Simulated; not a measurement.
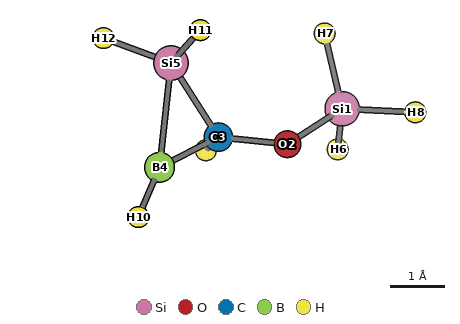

Starting structure of CH$_{7}$BOSi$_{2}$ (coarse preliminary run). A ball-and-stick model, seen at a tilt.

The start comes from a force field.

Theory: RKS PBE-D4/def2-SVP.

Input
```yaml
crystal:
  periodic: [false, false, false]
  atoms:
    - {symbol: Si, position_ang: [-1.335500, -0.915500, 1.296600]}
    - {symbol: O, position_ang: [-1.082500, -0.065000, -0.215300]}
    - {symbol: C, position_ang: [0.245100, -0.230300, -0.551800]}
    - {symbol: B, position_ang: [0.679100, 0.469600, -1.923700]}
    - {symbol: Si, position_ang: [1.302100, 1.168900, -0.155400]}
    - {symbol: H, position_ang: [-1.155100, -2.299400, 1.126400]}
    - {symbol: H, position_ang: [-0.469100, -0.336700, 2.334200]}
    - {symbol: H, position_ang: [-2.743100, -0.628300, 1.674700]}
    - {symbol: H, position_ang: [0.707500, -1.242400, -0.431400]}
    - {symbol: H, position_ang: [0.507900, 0.521500, -3.071600]}
    - {symbol: H, position_ang: [0.640000, 2.477800, 0.097400]}
    - {symbol: H, position_ang: [2.780700, 1.024600, -0.146000]}
basis:
  gaussian: {orbitals: def2-SVP}
hamiltonian: {xc: pbe, dispersion: d4}
relax: {f_tol: 0.03, max_steps: 200}
```

Launched with:
```bash
dft run in.yaml --threads 4 --pin off --events-out ev --progress --plain --max-ram 10444MiB
```

### Where does the relaxation end?

After 24 geometry steps the energy has fallen by 1.706 eV. Largest force component: 2.5 eV/Å at the start, 0.027 eV/Å at the end. The atom that moves furthest after the best rigid fit is H11 (3.17 Å). Largest moves by element: H 3.17 Å, Si 1.34 Å, B 0.85 Å, C 0.54 Å, O 0.47 Å. Among the contacts that change: O2–Si5 2.686 → 4.058 Å, C3–Si5 1.798 → 2.744 Å, B4–Si5 2.001 → 1.893 Å, C3–B4 1.600 → 1.497 Å. Bonds break: C3–Si5 (1.80 → 2.74 Å). Bond angles that change, for instance: C3–B4–Si5 58.6° → 107.5°, Si5–B4–H10 154.6° → 127.1°, B4–Si5–H11 108.6° → 130.0°. The run took 32 s on 4 threads of Arm Neoverse V2 (shared host).

Final geometry:

```xyz
12

Si   -1.7297   -1.4036    1.3406
O    -1.2620   -0.4469   -0.0022
C    -0.0321    0.0651   -0.1984
B     0.3122    0.9704   -1.3399
Si    2.1424    1.4258   -1.1721
H    -0.7212   -2.5004    1.5418
H    -1.7978   -0.5391    2.5671
H    -3.0753   -1.9495    0.9888
H     0.7141   -0.2530    0.5660
H    -0.4590    1.3420   -2.1989
H     2.9953    2.3335   -2.0190
H     2.9901    0.9005   -0.0396
```

The end point in the same view:

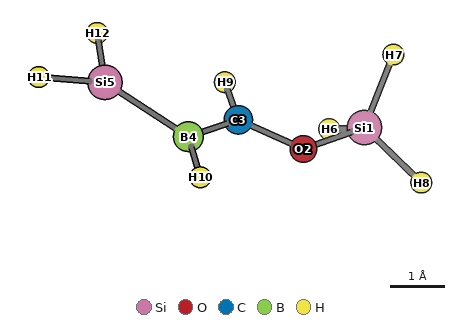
